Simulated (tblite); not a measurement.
## C2H10SSi3: geometry relaxation (part 1 of 2)

System: C2H10SSi3.
Method: GFN2-xTB geometry optimisation, gas phase (tblite 0.8.0).

It belongs to a series of runs on one base structure; here: ring closed by a new Si-C bond.

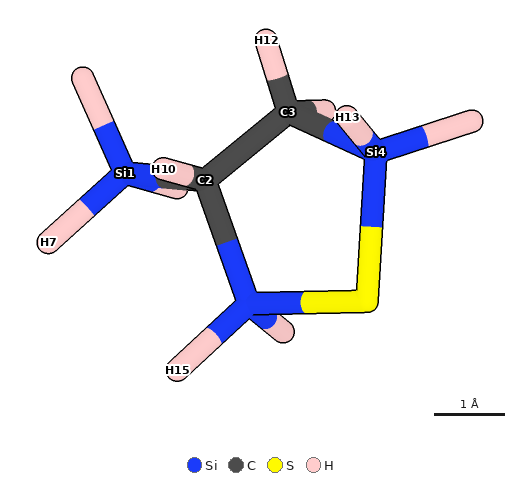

The input geometry (stick view, seen at a tilt; atoms are numbered from 1 in the order of the input). Bond lengths as drawn: C–C 1.54 Å, C–H 1.10 Å, C–Si 1.87 to 1.90 Å, H–Si 1.47 to 1.50 Å and S–Si 2.14 to 2.15 Å.

**Input file**
```
{"job": {"kind": "relax", "xc": "GFN2-xTB", "basis": "xTB"}, "charge": 0, "multiplicity": 1}
Si     2.106700    -0.085100     0.742000
C      0.289900     0.270700     0.468100
C     -0.642500    -0.955000     0.424300
Si    -2.313700    -0.425100    -0.307200
S     -1.853100     1.096500    -1.732700
Si     0.219700     1.179700    -1.168600
H      2.893900     1.173700     0.755000
H      2.627100    -0.993200    -0.297000
H      2.275600    -0.753200     2.057400
H     -0.056500     0.949300     1.267400
H     -0.241700    -1.748500    -0.216000
H     -0.788400    -1.387300     1.421300
H     -3.158300     0.173900     0.772000
H     -2.993000    -1.571900    -0.958000
H      0.639000     2.604300    -1.026900
H      0.987800     0.480100    -2.212400
```

The first line tells a small driver script what to run in tblite; the rest is the geometry in Å.

Command:
```bash
OMP_NUM_THREADS=1 python <driver script> task.json out
```

**The program's output**
```
step      E/eV     max force
  0    -485.83110    1.248
  1    -485.89020    0.587
  2    -485.91366    0.291
  3    -485.91910    0.269
  4    -485.93261    0.236
  5    -485.93865    0.239
  6    -485.94511    0.169
  7    -485.94896    0.186
  8    -485.95297    0.154
  9    -485.95609    0.124
 10    -485.95868    0.111
 11    -485.96111    0.141
 12    -485.96411    0.162
 13    -485.96757    0.171
 14    -485.97045    0.113
 15    -485.97209    0.098
 16    -485.97325    0.083
 17    -485.97475    0.111
 18    -485.97666    0.129
 19    -485.97850    0.105
 20    -485.97994    0.093
 21    -485.98120    0.112
 22    -485.98266    0.129
 23    -485.98432    0.118
 24    -485.98551    0.080
 25    -485.98606    0.060
 26    -485.98641    0.060
 27    -485.98686    0.055
 28    -485.98738    0.080
 29    -485.98776    0.067
 30    -485.98794    0.037
 31    -485.98803    0.023
 32    -485.98814    0.035
 33    -485.98828    0.041
 34    -485.98841    0.034
 35    -485.98849    0.024
 36    -485.98854    0.021
 37    -485.98858    0.021
 38    -485.98861    0.017
 39    -485.98864    0.013
 40    -485.98866    0.011
 41    -485.98868    0.010
 42    -485.98870    0.009
```

**Trajectory as extended XYZ (Å, eV, eV/Å), 30 of the 43 frames kept, from step=0 to step=42**
```
16
Properties=species:S:1:pos:R:3:forces:R:3 step=0 energy=-485.83110
Si    2.1067   -0.0851    0.7420    0.9670  -0.3870   0.6870
C     0.2899    0.2707    0.4681   -0.3790  -0.1350   0.2790
C    -0.6425   -0.9550    0.4243    0.0090   0.1520   0.0530
Si   -2.3137   -0.4251   -0.3072   -0.8920  -0.3690   0.4800
S    -1.8531    1.0965   -1.7327   -0.0050   0.0600  -0.1080
Si    0.2197    1.1797   -1.1686    0.1920   0.8790  -0.5980
H     2.8939    1.1737    0.7550   -0.2550  -0.3200  -0.0530
H     2.6271   -0.9932   -0.2970   -0.1060   0.1600   0.1180
H     2.2756   -0.7532    2.0574   -0.0280   0.1320  -0.2770
H    -0.0565    0.9493    1.2674    0.0250  -0.2140  -0.2190
H    -0.2417   -1.7485   -0.2160    0.1920   0.1420   0.1590
H    -0.7884   -1.3873    1.4213    0.1690   0.0690  -0.1740
H    -3.1583    0.1739    0.7720    0.2730  -0.1880  -0.4590
H    -2.9930   -1.5719   -0.9580    0.1900   0.4270   0.1330
H     0.6390    2.6043   -1.0269   -0.2140  -0.5620  -0.1240
H     0.9878    0.4801   -2.2124   -0.1380   0.1520   0.1020
16
Properties=species:S:1:pos:R:3:forces:R:3 step=1 energy=-485.89020
Si    2.1205   -0.0906    0.7518    0.3820  -0.2310   0.3810
C     0.2845    0.2688    0.4721    0.1240  -0.0540  -0.0990
C    -0.6424   -0.9528    0.4251   -0.1230   0.1000  -0.0370
Si   -2.3265   -0.4303   -0.3003   -0.4220  -0.1920   0.2870
S    -1.8532    1.0974   -1.7342   -0.0270  -0.0350  -0.0050
Si    0.2224    1.1922   -1.1771    0.0240   0.3760  -0.2440
H     2.8903    1.1692    0.7543   -0.1630  -0.2140  -0.0340
H     2.6256   -0.9909   -0.2953   -0.0590   0.1060   0.0820
H     2.2752   -0.7514    2.0535    0.0280   0.0090  -0.0360
H    -0.0561    0.9463    1.2643   -0.0440  -0.0940  -0.0660
H    -0.2390   -1.7465   -0.2138    0.1710   0.1530   0.1350
H    -0.7859   -1.3864    1.4188    0.1450   0.0350  -0.0810
H    -3.1544    0.1712    0.7654    0.1080  -0.0900  -0.2690
H    -2.9903   -1.5658   -0.9562    0.0740   0.2560   0.0460
H     0.6359    2.5963   -1.0287   -0.1270  -0.2570  -0.1040
H     0.9858    0.4823   -2.2110   -0.0920   0.1310   0.0430
16
Properties=species:S:1:pos:R:3:forces:R:3 step=3 energy=-485.91910
Si    2.1345   -0.1003    0.7664   -0.0800  -0.0810   0.0470
C     0.2904    0.2673    0.4674    0.1490   0.0300  -0.1270
C    -0.6469   -0.9480    0.4231    0.0200   0.0740  -0.0330
Si   -2.3412   -0.4375   -0.2896    0.0950   0.0120   0.0010
S    -1.8548    1.0948   -1.7334   -0.0660  -0.1030   0.0750
Si    0.2218    1.2048   -1.1867   -0.1190  -0.0990   0.0060
H     2.8835    1.1602    0.7529   -0.0450  -0.0720  -0.0040
H     2.6233   -0.9866   -0.2917    0.0060   0.0150   0.0260
H     2.2770   -0.7525    2.0549    0.0710  -0.1260   0.2270
H    -0.0576    0.9416    1.2605    0.0090  -0.0640  -0.0830
H    -0.2313   -1.7394   -0.2080    0.1070   0.1010   0.0460
H    -0.7792   -1.3846    1.4156    0.1100   0.0430  -0.0140
H    -3.1517    0.1686    0.7556   -0.1220   0.0590   0.0190
H    -2.9883   -1.5559   -0.9552   -0.0710   0.0220  -0.0690
H     0.6309    2.5881   -1.0334   -0.0320   0.1030  -0.0720
H     0.9819    0.4883   -2.2097   -0.0320   0.0880  -0.0460
16
Properties=species:S:1:pos:R:3:forces:R:3 step=4 energy=-485.93261
Si    2.1384   -0.1110    0.7776   -0.1410  -0.0520   0.0540
C     0.3024    0.2684    0.4574   -0.1070  -0.0050   0.0410
C    -0.6483   -0.9404    0.4198    0.2290   0.0000   0.0580
Si   -2.3440   -0.4410   -0.2833    0.1220   0.0470  -0.0490
S    -1.8597    1.0870   -1.7283   -0.1050  -0.0460   0.0140
Si    0.2139    1.2059   -1.1924   -0.0270  -0.0120   0.0500
H     2.8767    1.1504    0.7518    0.0160  -0.0010   0.0240
H     2.6223   -0.9830   -0.2880    0.0480  -0.0720  -0.0190
H     2.2824   -0.7610    2.0699    0.0500  -0.1030   0.1680
H    -0.0578    0.9346    1.2528    0.0770   0.0060  -0.0900
H    -0.2203   -1.7291   -0.2016    0.0550   0.0020  -0.0660
H    -0.7685   -1.3811    1.4129    0.0780   0.0830  -0.0010
H    -3.1577    0.1707    0.7510   -0.1520   0.0740   0.0830
H    -2.9915   -1.5488   -0.9589   -0.0940  -0.0440  -0.0810
H     0.6262    2.5899   -1.0405   -0.0540   0.0850  -0.0700
H     0.9776    0.4973   -2.2116    0.0060   0.0370  -0.1170
16
Properties=species:S:1:pos:R:3:forces:R:3 step=6 energy=-485.94511
Si    2.1361   -0.1262    0.7941   -0.0290  -0.0280   0.0470
C     0.3107    0.2694    0.4484   -0.1100   0.0010   0.0900
C    -0.6383   -0.9331    0.4185    0.1040  -0.1000   0.0200
Si   -2.3421   -0.4435   -0.2773   -0.0040  -0.0240   0.0330
S    -1.8711    1.0766   -1.7227   -0.0510   0.0540  -0.0620
Si    0.2048    1.2079   -1.1968    0.0690   0.0670  -0.0110
H     2.8698    1.1389    0.7524    0.0240  -0.0130   0.0630
H     2.6238   -0.9833   -0.2842    0.0350  -0.0950   0.0270
H     2.2910   -0.7757    2.0947    0.0000  -0.0290   0.0050
H    -0.0539    0.9289    1.2405    0.0570   0.1540   0.0290
H    -0.2045   -1.7182   -0.1990    0.0250  -0.0940  -0.1380
H    -0.7519   -1.3724    1.4108    0.0550   0.0550   0.0700
H    -3.1720    0.1764    0.7494   -0.0480  -0.0050   0.0120
H    -2.9998   -1.5423   -0.9669   -0.0350  -0.0020  -0.0100
H     0.6170    2.5959   -1.0527   -0.0850   0.0330  -0.0590
H     0.9728    0.5098   -2.2206   -0.0080   0.0250  -0.1140
16
Properties=species:S:1:pos:R:3:forces:R:3 step=7 energy=-485.94896
Si    2.1340   -0.1315    0.8001    0.0280  -0.0170   0.0180
C     0.3110    0.2698    0.4474   -0.0300   0.0250   0.0530
C    -0.6327   -0.9331    0.4186   -0.0100  -0.1030  -0.0170
Si   -2.3410   -0.4446   -0.2749   -0.0410  -0.0440   0.0510
S    -1.8759    1.0745   -1.7223    0.0030   0.0630  -0.0510
Si    0.2034    1.2095   -1.1981    0.0560   0.0440  -0.0420
H     2.8683    1.1351    0.7541    0.0140  -0.0360   0.0740
H     2.6251   -0.9857   -0.2825    0.0150  -0.0780   0.0670
H     2.2938   -0.7812    2.1030   -0.0170  -0.0060  -0.0440
H    -0.0513    0.9307    1.2373    0.0290   0.1720   0.0650
H    -0.1990   -1.7169   -0.2015    0.0140  -0.0910  -0.1140
H    -0.7454   -1.3684    1.4119    0.0540   0.0190   0.0790
H    -3.1779    0.1782    0.7494    0.0010  -0.0400  -0.0240
H    -3.0035   -1.5406   -0.9698   -0.0070   0.0250   0.0230
H     0.6123    2.5989   -1.0579   -0.0850   0.0330  -0.0520
H     0.9712    0.5142   -2.2262   -0.0230   0.0340  -0.0870
16
Properties=species:S:1:pos:R:3:forces:R:3 step=9 energy=-485.95609
Si    2.1317   -0.1411    0.8103    0.0560   0.0120  -0.0420
C     0.3104    0.2725    0.4483    0.0800   0.0480  -0.0330
C    -0.6240   -0.9386    0.4177   -0.1120   0.0050  -0.0300
Si   -2.3407   -0.4483   -0.2689   -0.0270  -0.0140   0.0050
S    -1.8831    1.0740   -1.7235    0.0870   0.0070   0.0380
Si    0.2033    1.2136   -1.2024   -0.0170  -0.0300  -0.0450
H     2.8668    1.1265    0.7618    0.0120  -0.0530   0.0820
H     2.6283   -0.9946   -0.2750   -0.0160  -0.0490   0.1130
H     2.2973   -0.7911    2.1144   -0.0400   0.0100  -0.0780
H    -0.0452    0.9437    1.2354   -0.0060   0.0730   0.0270
H    -0.1894   -1.7197   -0.2116   -0.0310  -0.0030   0.0180
H    -0.7310   -1.3611    1.4178    0.0510  -0.0560   0.0070
H    -3.1878    0.1788    0.7484    0.0560  -0.0710  -0.0440
H    -3.0101   -1.5365   -0.9733    0.0200   0.0350   0.0530
H     0.5990    2.6068   -1.0699   -0.0700   0.0370  -0.0370
H     0.9669    0.5240   -2.2410   -0.0410   0.0470  -0.0340
16
Properties=species:S:1:pos:R:3:forces:R:3 step=10 energy=-485.95868
Si    2.1322   -0.1442    0.8130    0.0140   0.0230  -0.0470
C     0.3111    0.2747    0.4486    0.0610   0.0320  -0.0470
C    -0.6231   -0.9410    0.4169   -0.0580   0.0680  -0.0010
Si   -2.3413   -0.4501   -0.2666    0.0150   0.0150  -0.0300
S    -1.8835    1.0744   -1.7234    0.0780  -0.0220   0.0640
Si    0.2033    1.2148   -1.2052   -0.0260  -0.0330  -0.0140
H     2.8668    1.1221    0.7671    0.0290  -0.0310   0.0780
H     2.6291   -0.9997   -0.2692   -0.0130  -0.0550   0.0960
H     2.2974   -0.7943    2.1162   -0.0440   0.0030  -0.0620
H    -0.0428    0.9510    1.2355    0.0000  -0.0010  -0.0260
H    -0.1869   -1.7214   -0.2156   -0.0550   0.0460   0.0700
H    -0.7243   -1.3597    1.4204    0.0410  -0.0670  -0.0430
H    -3.1900    0.1771    0.7470    0.0460  -0.0590  -0.0200
H    -3.0121   -1.5342   -0.9732    0.0110   0.0110   0.0410
H     0.5920    2.6107   -1.0754   -0.0640   0.0260  -0.0330
H     0.9644    0.5288   -2.2478   -0.0340   0.0430  -0.0270
16
Properties=species:S:1:pos:R:3:forces:R:3 step=12 energy=-485.96411
Si    2.1335   -0.1493    0.8165   -0.0670   0.0320  -0.0130
C     0.3154    0.2803    0.4463   -0.0270  -0.0170  -0.0320
C    -0.6227   -0.9403    0.4161    0.0950   0.1180   0.0570
Si   -2.3412   -0.4525   -0.2639    0.0760   0.0400  -0.0510
S    -1.8807    1.0735   -1.7191   -0.0190  -0.0330   0.0370
Si    0.2023    1.2163   -1.2113    0.0220   0.0190   0.0410
H     2.8692    1.1117    0.7827    0.0740   0.0350   0.0570
H     2.6304   -1.0139   -0.2521    0.0120  -0.0840   0.0160
H     2.2947   -0.8011    2.1166   -0.0520  -0.0160  -0.0070
H    -0.0375    0.9642    1.2327    0.0230  -0.0990  -0.1040
H    -0.1854   -1.7209   -0.2184   -0.0700   0.0960   0.0870
H    -0.7083   -1.3608    1.4220   -0.0020  -0.0400  -0.0900
H    -3.1921    0.1703    0.7435    0.0020  -0.0130   0.0490
H    -3.0157   -1.5293   -0.9707   -0.0080  -0.0480   0.0020
H     0.5735    2.6194   -1.0888   -0.0510  -0.0100  -0.0240
H     0.9571    0.5412   -2.2634   -0.0080   0.0200  -0.0260
16
Properties=species:S:1:pos:R:3:forces:R:3 step=13 energy=-485.96757
Si    2.1330   -0.1521    0.8185   -0.0630   0.0260   0.0110
C     0.3187    0.2841    0.4432   -0.0520  -0.0340  -0.0180
C    -0.6209   -0.9364    0.4167    0.1300   0.0930   0.0620
Si   -2.3394   -0.4533   -0.2631    0.0670   0.0270  -0.0270
S    -1.8789    1.0718   -1.7148   -0.0790  -0.0130  -0.0090
Si    0.2020    1.2176   -1.2148    0.0530   0.0510   0.0410
H     2.8726    1.1051    0.7952    0.0880   0.0580   0.0400
H     2.6314   -1.0259   -0.2394    0.0200  -0.0860  -0.0250
H     2.2914   -0.8063    2.1166   -0.0620  -0.0230   0.0220
H    -0.0334    0.9707    1.2280    0.0240  -0.1070  -0.1050
H    -0.1862   -1.7176   -0.2176   -0.0490   0.0880   0.0460
H    -0.6970   -1.3629    1.4206   -0.0340  -0.0060  -0.0700
H    -3.1933    0.1651    0.7421   -0.0120   0.0070   0.0760
H    -3.0183   -1.5269   -0.9688   -0.0030  -0.0670  -0.0110
H     0.5591    2.6253   -1.0989   -0.0370  -0.0200  -0.0130
H     0.9516    0.5506   -2.2748    0.0080   0.0060  -0.0200
16
Properties=species:S:1:pos:R:3:forces:R:3 step=14 energy=-485.97045
Si    2.1317   -0.1543    0.8205   -0.0120   0.0120   0.0210
C     0.3215    0.2870    0.4397   -0.0330  -0.0310  -0.0130
C    -0.6176   -0.9312    0.4180    0.0930   0.0390   0.0350
Si   -2.3366   -0.4536   -0.2627    0.0240   0.0030   0.0100
S    -1.8788    1.0700   -1.7111   -0.1010   0.0130  -0.0490
Si    0.2024    1.2195   -1.2174    0.0490   0.0570   0.0100
H     2.8772    1.0999    0.8072    0.0820   0.0510   0.0250
H     2.6327   -1.0382   -0.2281    0.0160  -0.0660  -0.0370
H     2.2871   -0.8114    2.1172   -0.0730  -0.0210   0.0370
H    -0.0295    0.9747    1.2219    0.0120  -0.0740  -0.0690
H    -0.1876   -1.7129   -0.2161   -0.0110   0.0560  -0.0120
H    -0.6873   -1.3650    1.4182   -0.0560   0.0250  -0.0220
H    -3.1945    0.1603    0.7420   -0.0070   0.0120   0.0790
H    -3.0205   -1.5258   -0.9672    0.0170  -0.0640  -0.0070
H     0.5454    2.6305   -1.1082   -0.0180  -0.0100  -0.0010
H     0.9467    0.5594   -2.2853    0.0180  -0.0010  -0.0090
16
Properties=species:S:1:pos:R:3:forces:R:3 step=16 energy=-485.97325
Si    2.1311   -0.1555    0.8227    0.0730  -0.0080   0.0060
C     0.3240    0.2884    0.4353    0.0450   0.0030  -0.0250
C    -0.6122   -0.9254    0.4199   -0.0360  -0.0340  -0.0340
Si   -2.3337   -0.4539   -0.2616   -0.0410  -0.0090   0.0320
S    -1.8829    1.0692   -1.7103   -0.0390   0.0190  -0.0380
Si    0.2040    1.2229   -1.2197   -0.0350   0.0080  -0.0460
H     2.8850    1.0975    0.8186    0.0450  -0.0050   0.0120
H     2.6341   -1.0512   -0.2200   -0.0050  -0.0090  -0.0020
H     2.2795   -0.8167    2.1194   -0.0790  -0.0060   0.0260
H    -0.0260    0.9748    1.2143   -0.0110   0.0050   0.0080
H    -0.1888   -1.7064   -0.2157    0.0330  -0.0020  -0.0630
H    -0.6822   -1.3655    1.4158   -0.0490   0.0430   0.0350
H    -3.1953    0.1566    0.7458    0.0230  -0.0050   0.0490
H    -3.0210   -1.5279   -0.9657    0.0500  -0.0310   0.0200
H     0.5334    2.6351   -1.1159    0.0050   0.0300   0.0120
H     0.9435    0.5668   -2.2943    0.0180   0.0010   0.0070
16
Properties=species:S:1:pos:R:3:forces:R:3 step=17 energy=-485.97475
Si    2.1329   -0.1560    0.8238    0.0830  -0.0140  -0.0060
C     0.3260    0.2887    0.4325    0.0680   0.0190  -0.0290
C    -0.6100   -0.9236    0.4201   -0.0800  -0.0460  -0.0610
Si   -2.3334   -0.4542   -0.2602   -0.0520   0.0020   0.0200
S    -1.8868    1.0695   -1.7116    0.0070   0.0020  -0.0050
Si    0.2041    1.2251   -1.2219   -0.0820  -0.0200  -0.0580
H     2.8907    1.0970    0.8241    0.0240  -0.0400   0.0070
H     2.6347   -1.0578   -0.2169   -0.0120   0.0210   0.0210
H     2.2730   -0.8193    2.1214   -0.0750   0.0040   0.0150
H    -0.0248    0.9743    1.2105   -0.0120   0.0350   0.0330
H    -0.1887   -1.7031   -0.2175    0.0410  -0.0270  -0.0610
H    -0.6821   -1.3642    1.4156   -0.0310   0.0450   0.0340
H    -3.1949    0.1550    0.7498    0.0350  -0.0150   0.0300
H    -3.0194   -1.5305   -0.9645    0.0600  -0.0120   0.0340
H     0.5283    2.6379   -1.1188    0.0120   0.0400   0.0150
H     0.9429    0.5700   -2.2980    0.0140   0.0050   0.0130
16
Properties=species:S:1:pos:R:3:forces:R:3 step=19 energy=-485.97850
Si    2.1416   -0.1585    0.8272   -0.0040  -0.0170  -0.0120
C     0.3343    0.2912    0.4236    0.0210   0.0290  -0.0190
C    -0.6069   -0.9202    0.4174   -0.0510  -0.0120  -0.0760
Si   -2.3348   -0.4544   -0.2557   -0.0180   0.0290  -0.0170
S    -1.8968    1.0701   -1.7143    0.0530  -0.0380   0.0540
Si    0.1996    1.2310   -1.2315   -0.0970  -0.0320  -0.0240
H     2.9088    1.0919    0.8417   -0.0050  -0.0950  -0.0090
H     2.6362   -1.0767   -0.2053   -0.0030   0.0640   0.0380
H     2.2496   -0.8266    2.1274   -0.0550   0.0250  -0.0060
H    -0.0206    0.9760    1.2010    0.0170   0.0500   0.0320
H    -0.1863   -1.6957   -0.2261    0.0200  -0.0560  -0.0120
H    -0.6819   -1.3579    1.4158    0.0170   0.0460  -0.0330
H    -3.1920    0.1487    0.7627    0.0380  -0.0170   0.0060
H    -3.0119   -1.5384   -0.9586    0.0530   0.0060   0.0440
H     0.5123    2.6481   -1.1274    0.0110   0.0030   0.0130
H     0.9413    0.5803   -2.3095    0.0000   0.0140   0.0220
16
Properties=species:S:1:pos:R:3:forces:R:3 step=20 energy=-485.97994
Si    2.1451   -0.1601    0.8286   -0.0680  -0.0120  -0.0030
C     0.3379    0.2930    0.4196   -0.0260   0.0210  -0.0100
C    -0.6065   -0.9190    0.4146    0.0080   0.0160  -0.0550
Si   -2.3359   -0.4539   -0.2541    0.0150   0.0250  -0.0180
S    -1.8996    1.0695   -1.7141    0.0260  -0.0360   0.0440
Si    0.1958    1.2330   -1.2362   -0.0440  -0.0110   0.0100
H     2.9161    1.0872    0.8492   -0.0020  -0.0920  -0.0140
H     2.6368   -1.0834   -0.1991    0.0100   0.0580   0.0210
H     2.2387   -0.8292    2.1297   -0.0450   0.0270  -0.0050
H    -0.0182    0.9782    1.1977    0.0340   0.0310   0.0080
H    -0.1849   -1.6940   -0.2299    0.0020  -0.0480   0.0120
H    -0.6808   -1.3542    1.4150    0.0280   0.0420  -0.0650
H    -3.1900    0.1455    0.7680    0.0270  -0.0080   0.0090
H    -3.0077   -1.5413   -0.9550    0.0370  -0.0010   0.0350
H     0.5053    2.6525   -1.1311    0.0050  -0.0280   0.0090
H     0.9404    0.5853   -2.3142   -0.0070   0.0150   0.0220
16
Properties=species:S:1:pos:R:3:forces:R:3 step=22 energy=-485.98266
Si    2.1459   -0.1639    0.8311   -0.1280  -0.0040   0.0150
C     0.3423    0.2975    0.4121   -0.0720   0.0050  -0.0010
C    -0.6048   -0.9158    0.4065    0.0850   0.0400   0.0010
Si   -2.3365   -0.4521   -0.2519    0.0500  -0.0130   0.0120
S    -1.9036    1.0665   -1.7116   -0.0530   0.0080  -0.0230
Si    0.1877    1.2360   -1.2433    0.0780   0.0310   0.0480
H     2.9284    1.0731    0.8612    0.0120  -0.0500  -0.0190
H     2.6388   -1.0914   -0.1873    0.0300   0.0220  -0.0260
H     2.2173   -0.8321    2.1333   -0.0380   0.0190   0.0100
H    -0.0118    0.9842    1.1923    0.0340  -0.0080  -0.0280
H    -0.1823   -1.6940   -0.2355   -0.0180  -0.0090   0.0300
H    -0.6767   -1.3455    1.4094    0.0280   0.0180  -0.0650
H    -3.1850    0.1396    0.7773    0.0080   0.0090   0.0160
H    -2.9986   -1.5462   -0.9469    0.0010  -0.0240   0.0090
H     0.4933    2.6579   -1.1371   -0.0040  -0.0520   0.0060
H     0.9380    0.5951   -2.3210   -0.0140   0.0090   0.0140
```

The GFN2-xTB geometry optimisation behind this (16 atoms in its input) took 0.62 s on one thread of Arm Neoverse N1, with a peak memory of 0.18 GiB. The host was shared with other jobs.
